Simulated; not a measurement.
# Molecular dynamics, with input and output: Si₄NH₁₁O₃ (part 1 of 3)

The run: molecular dynamics of Si₄NH₁₁O₃. Method and program: RKS B3LYP/STO-3G.

The run did not end well. One setting was made poor on purpose. It belongs to a series of runs on one base structure; here: dynamics from the start.

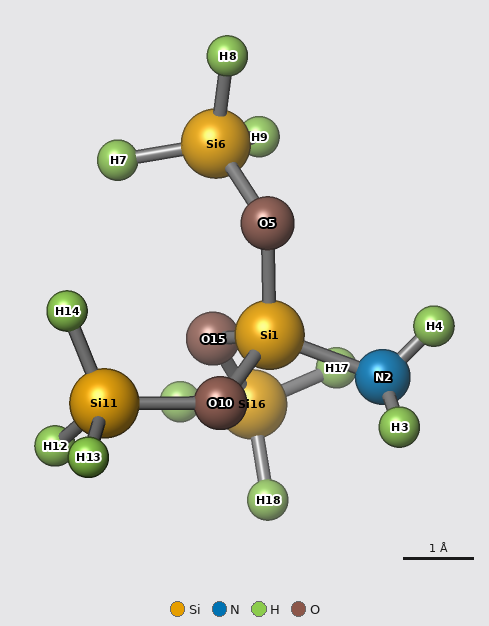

Figure 1. The input geometry (ball-and-stick view, seen at a tilt; atoms are numbered from 1 in the order of the input). Bond lengths as drawn: H–N 1.05 Å, H–Si 1.45 Å, N–Si 1.75 Å and O–Si 1.67 to 1.70 Å.

### Input
```yaml
crystal:
  periodic: [false, false, false]
  atoms:
    - { symbol: Si, position_ang: [-0.220727, -0.107939, 0.46702] }
    - { symbol: "N", position_ang: [-0.148039, -0.096771, 2.216273] }
    - { symbol: H, position_ang: [-0.629714, 0.727878, 2.641149] }
    - { symbol: H, position_ang: [0.822228, -0.098781, 2.604811] }
    - { symbol: O, position_ang: [1.288641, 0.107084, -0.227599] }
    - { symbol: Si, position_ang: [1.925533, -1.085872, -1.252174] }
    - { symbol: H, position_ang: [1.124548, -1.301275, -2.441509] }
    - { symbol: H, position_ang: [3.222959, -0.593554, -1.658602] }
    - { symbol: H, position_ang: [2.11042, -2.360216, -0.584656] }
    - { symbol: O, position_ang: [-1.267076, 1.138406, 0.076465] }
    - { symbol: Si, position_ang: [-1.904032, 1.306069, -1.484576] }
    - { symbol: H, position_ang: [-2.874849, 0.270445, -1.78729] }
    - { symbol: H, position_ang: [-2.566712, 2.590461, -1.520254] }
    - { symbol: H, position_ang: [-0.879644, 1.274038, -2.512725] }
    - { symbol: O, position_ang: [-0.765118, -1.583318, -0.111826] }
    - { symbol: Si, position_ang: [-1.556126, -2.684741, 0.906796] }
    - { symbol: H, position_ang: [-0.659658, -3.276458, 1.880279] }
    - { symbol: H, position_ang: [-2.680901, -2.095418, 1.606325] }
    - { symbol: H, position_ang: [-2.049331, -3.734738, 0.043092] }
basis:
  gaussian: { orbitals: STO-3G }
hamiltonian:
  xc: b3lyp
md:
  timestep: 3.0
  n_steps: 40
  ensemble: nve
  temperature: 700.0
  initial_velocities: maxwell_boltzmann
  seed: 59346
```

Hardware: 1 thread of Arm Neoverse V2, 24 GiB of memory available, shared host.

Run as:
```bash
dft run input.yaml --threads 1 --pin off --max-ram 2048MiB --backend cpu --events-out ev --progress --plain --runs-dir out
```

### Log
```
Engine: dft, aarch64-unknown-linux-gnu
Functional definition: B3LYP
  parameter a0 = 0.2
  parameter ax = 0.72
  parameter ac = 0.81
  exchange = (1 - a0 - ax)*slater_x + ax*b88_x + a0*exact_x
  correlation = (1 - ac)*vwn_rpa_c + ac*lyp_c
924 factors; integrals over basis functions are off by at most 1.1e-5 eV
mean field evaluation 1: about -38847.1180 eV, gradient 4.8e1 eV
mean field evaluation 2: about -38847.3139 eV, gradient 4.9e1 eV
mean field evaluation 4: about -38854.4656 eV, gradient 1.9e0 eV
mean field evaluation 8: about -38854.4354 eV, gradient 2.0e-1 eV
mean field -38854.43555306 eV, -1427.8741700925 hartree, gradient 3.8e-5 eV, S^2 0.000000; 0 other end points of the search recorded, 0 dependent functions left out
the calculation of the forces begins
reference -38854.43582451 eV, -1427.8741800683 hartree; 49, 49 occupied and 18, 18 virtual orbitals, 924 factors
md step     0: t =     0.00 fs  T =   700.0 K  F+E_penalty+E_count = -38854.43555306 eV  E_kin = 1.538194 eV  conserved = -38852.89735907 eV  (24 SCF iters)
these checks for a lower state are left out or cut short: starts, cluster_reference, orbital_swaps, neighbouring_geometries, increment
924 factors; integrals over basis functions are off by at most 1.0e-5 eV
mean field evaluation 16: about -38852.9191 eV, gradient 6.5e0 eV
mean field -38853.04525681 eV, -1427.8230776477 hartree, gradient 1.1e-5 eV, S^2 0.000000; 0 other end points of the search recorded, 0 dependent functions left out
the calculation of the forces begins
reference -38853.04552691 eV, -1427.8230875738 hartree; 49, 49 occupied and 18, 18 virtual orbitals, 924 factors
md step     1: t =     3.00 fs  T =   578.6 K  F+E_penalty+E_count = -38853.04525681 eV  E_kin = 1.271396 eV  conserved = -38851.77386089 eV  (27 SCF iters)
[... from here on the SCF iterations and repeated set-up lines of each step are left out, up to the last step ...]
md step     2: t =     6.00 fs  T =   772.7 K  F+E_penalty+E_count = -38850.42198648 eV  E_kin = 1.697843 eV  conserved = -38848.72414374 eV  (26 SCF iters)
md step     3: t =     9.00 fs  T =  1700.7 K  F+E_penalty+E_count = -38847.37926588 eV  E_kin = 3.737183 eV  conserved = -38843.64208317 eV  (37 SCF iters)
md step     4: t =    12.00 fs  T = 46160.1 K  F+E_penalty+E_count = -38832.43921898 eV  E_kin = 101.433110 eV  conserved = -38731.00610861 eV  (38 SCF iters)
md step     5: t =    15.00 fs  T = 213441.2 K  F+E_penalty+E_count = -38836.22264644 eV  E_kin = 469.020003 eV  conserved = -38367.20264342 eV  (68 SCF iters)
md step     6: t =    18.00 fs  T = 214416.4 K  F+E_penalty+E_count = -38838.60361935 eV  E_kin = 471.162804 eV  conserved = -38367.44081548 eV  (49 SCF iters)
md step     7: t =    21.00 fs  T = 214579.3 K  F+E_penalty+E_count = -38838.98761501 eV  E_kin = 471.520832 eV  conserved = -38367.46678324 eV  (50 SCF iters)
md step     8: t =    24.00 fs  T = 214414.2 K  F+E_penalty+E_count = -38838.14132002 eV  E_kin = 471.158116 eV  conserved = -38366.98320368 eV  (145 SCF iters)
md step     9: t =    27.00 fs  T = 213610.1 K  F+E_penalty+E_count = -38831.72659031 eV  E_kin = 469.391092 eV  conserved = -38362.33549790 eV  (210 SCF iters)
md step    10: t =    30.00 fs  T = 218131.4 K  F+E_penalty+E_count = -38829.70008886 eV  E_kin = 479.326247 eV  conserved = -38350.37384213 eV  (105 SCF iters)
md step    11: t =    33.00 fs  T = 216830.4 K  F+E_penalty+E_count = -38827.11164916 eV  E_kin = 476.467500 eV  conserved = -38350.64414926 eV  (120 SCF iters)
md step    12: t =    36.00 fs  T = 216559.3 K  F+E_penalty+E_count = -38826.44571212 eV  E_kin = 475.871823 eV  conserved = -38350.57388944 eV  (89 SCF iters)
md step    13: t =    39.00 fs  T = 217102.2 K  F+E_penalty+E_count = -38827.78973967 eV  E_kin = 477.064728 eV  conserved = -38350.72501202 eV  (91 SCF iters)
md step    14: t =    42.00 fs  T = 218095.3 K  F+E_penalty+E_count = -38830.39003650 eV  E_kin = 479.246906 eV  conserved = -38351.14313014 eV  (91 SCF iters)
md step    15: t =    45.00 fs  T = 218795.9 K  F+E_penalty+E_count = -38831.64057540 eV  E_kin = 480.786527 eV  conserved = -38350.85404794 eV  (200 SCF iters)
md step    16: t =    48.00 fs  T = 218032.3 K  F+E_penalty+E_count = -38825.21565070 eV  E_kin = 479.108526 eV  conserved = -38346.10712509 eV  (164 SCF iters)
md step    17: t =    51.00 fs  T = 219206.2 K  F+E_penalty+E_count = -38821.57097078 eV  E_kin = 481.688162 eV  conserved = -38339.88280847 eV  (182 SCF iters)
md step    18: t =    54.00 fs  T = 217474.9 K  F+E_penalty+E_count = -38817.89961055 eV  E_kin = 477.883703 eV  conserved = -38340.01590737 eV  (196 SCF iters)
md step    19: t =    57.00 fs  T = 217151.8 K  F+E_penalty+E_count = -38817.42749652 eV  E_kin = 477.173723 eV  conserved = -38340.25377328 eV  (267 SCF iters)
md step    20: t =    60.00 fs  T = 217100.6 K  F+E_penalty+E_count = -38817.23861385 eV  E_kin = 477.061178 eV  conserved = -38340.17743581 eV  (313 SCF iters)
md step    21: t =    63.00 fs  T = 217146.8 K  F+E_penalty+E_count = -38817.39063150 eV  E_kin = 477.162779 eV  conserved = -38340.22785243 eV  (283 SCF iters)
md step    22: t =    66.00 fs  T = 217141.8 K  F+E_penalty+E_count = -38817.29904719 eV  E_kin = 477.151760 eV  conserved = -38340.14728760 eV  (219 SCF iters)
md step    23: t =    69.00 fs  T = 217253.4 K  F+E_penalty+E_count = -38817.64954903 eV  E_kin = 477.396936 eV  conserved = -38340.25261283 eV  (370 SCF iters)
md step    24: t =    72.00 fs  T = 217249.8 K  F+E_penalty+E_count = -38817.49624422 eV  E_kin = 477.388975 eV  conserved = -38340.10726878 eV  (293 SCF iters)
md step    25: t =    75.00 fs  T = 217268.5 K  F+E_penalty+E_count = -38817.50388176 eV  E_kin = 477.430040 eV  conserved = -38340.07384149 eV  (227 SCF iters)
md step    26: t =    78.00 fs  T = 217286.2 K  F+E_penalty+E_count = -38817.46224185 eV  E_kin = 477.469145 eV  conserved = -38339.99309649 eV  (227 SCF iters)
md step    27: t =    81.00 fs  T = 217777.6 K  F+E_penalty+E_count = -38818.61424149 eV  E_kin = 478.548891 eV  conserved = -38340.06535059 eV  (239 SCF iters)
md step    28: t =    84.00 fs  T = 218974.2 K  F+E_penalty+E_count = -38821.03386224 eV  E_kin = 481.178332 eV  conserved = -38339.85553001 eV  (282 SCF iters)
md step    29: t =    87.00 fs  T = 219976.4 K  F+E_penalty+E_count = -38824.58863323 eV  E_kin = 483.380447 eV  conserved = -38341.19621546 eV  (1760 SCF iters)
md step    30: t =    90.00 fs  T = 219373.6 K  F+E_penalty+E_count = -38824.04909338 eV  E_kin = 482.055851 eV  conserved = -38341.98127209 eV  (617 SCF iters)
md step    31: t =    93.00 fs  T = 218240.6 K  F+E_penalty+E_count = -38821.01923662 eV  E_kin = 479.566197 eV  conserved = -38341.44106939 eV  (511 SCF iters)
md step    32: t =    96.00 fs  T = 217375.0 K  F+E_penalty+E_count = -38818.74892166 eV  E_kin = 477.664152 eV  conserved = -38341.07279869 eV  (447 SCF iters)
md step    33: t =    99.00 fs  T = 217372.1 K  F+E_penalty+E_count = -38818.25498100 eV  E_kin = 477.657811 eV  conserved = -38340.58519947 eV  (460 SCF iters)
md step    34: t =   102.00 fs  T = 217581.8 K  F+E_penalty+E_count = -38818.56382691 eV  E_kin = 478.118678 eV  conserved = -38340.43317813 eV  (459 SCF iters)
md step    35: t =   105.00 fs  T = 218775.0 K  F+E_penalty+E_count = -38821.33943143 eV  E_kin = 480.740598 eV  conserved = -38340.58686259 eV  (526 SCF iters)
md step    36: t =   108.00 fs  T = 219586.5 K  F+E_penalty+E_count = -38822.21425228 eV  E_kin = 482.523853 eV  conserved = -38339.67842832 eV  (785 SCF iters)
these checks for a lower state are left out or cut short: starts, cluster_reference, orbital_swaps, neighbouring_geometries, increment
887 factors; integrals over basis functions are off by at most 2.4e-5 eV
mean field evaluation 1472: about -38818.9703 eV, gradient 2.3e-4 eV
mean field evaluation 1504: about -38818.9177 eV, gradient 7.8e-3 eV
mean field -38818.97031717 eV, -1426.5708467129 hartree, gradient 1.1e-10 eV, S^2 0.000000; 1 other end points of the search recorded, 0 dependent functions left out
the calculation of the forces begins
reference -38818.97084869 eV, -1426.5708662458 hartree; 49, 49 occupied and 18, 18 virtual orbitals, 887 factors
md step    37: t =   111.00 fs  T = 219289.9 K  F+E_penalty+E_count = -38818.97031717 eV  E_kin = 481.872018 eV  conserved = -38337.08632825 eV  (451 SCF iters)
```

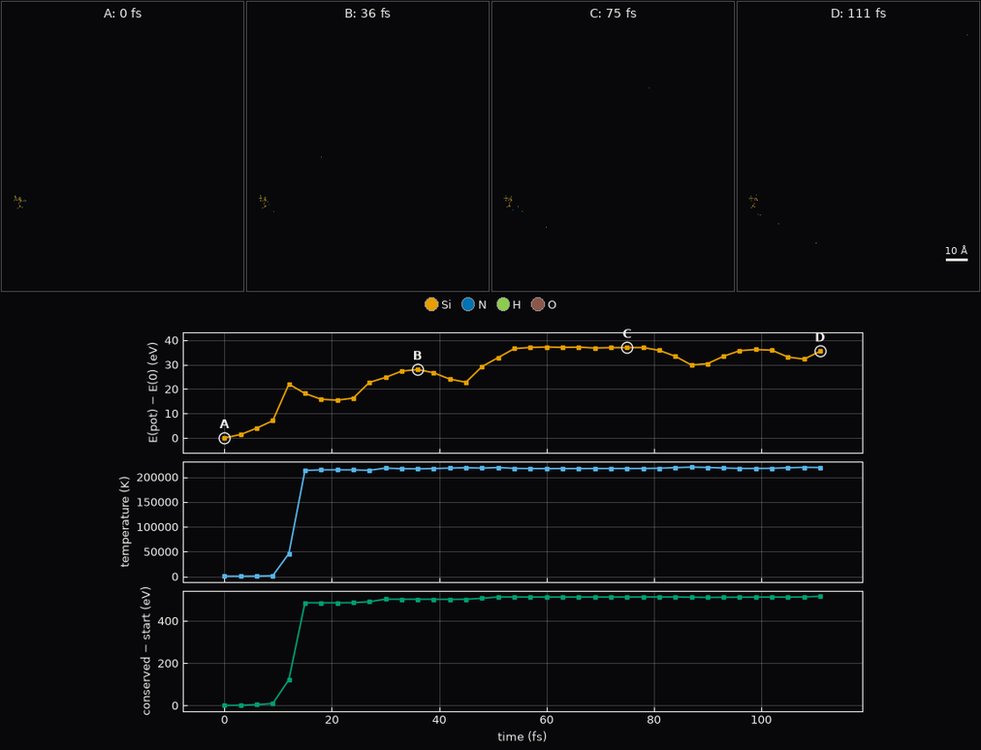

Figure 2. Frames of the molecular dynamics (ball-and-stick, seen at an oblique angle) above the curves, on which the letters mark them. The trajectory kept here has 38 frames over 111 fs. The temperature starts at 700 K, ranges from 579 to 219976 K and averages 217996 K over the second half. The potential energy ends 35.465 eV above its first value. The conserved quantity stays within 520 eV. After an unweighted best fit of the last frame on the first, the root-mean-square displacement is 65.08 Å, and H3 has moved furthest (272.70 Å).

Cost: the B3LYP/STO-3G dynamics run behind this (19 atoms in its input) was stopped at its time limit after 24 min of wall time on one thread of Arm Neoverse V2. The machine was shared, so the time is rough. The program was a development build.
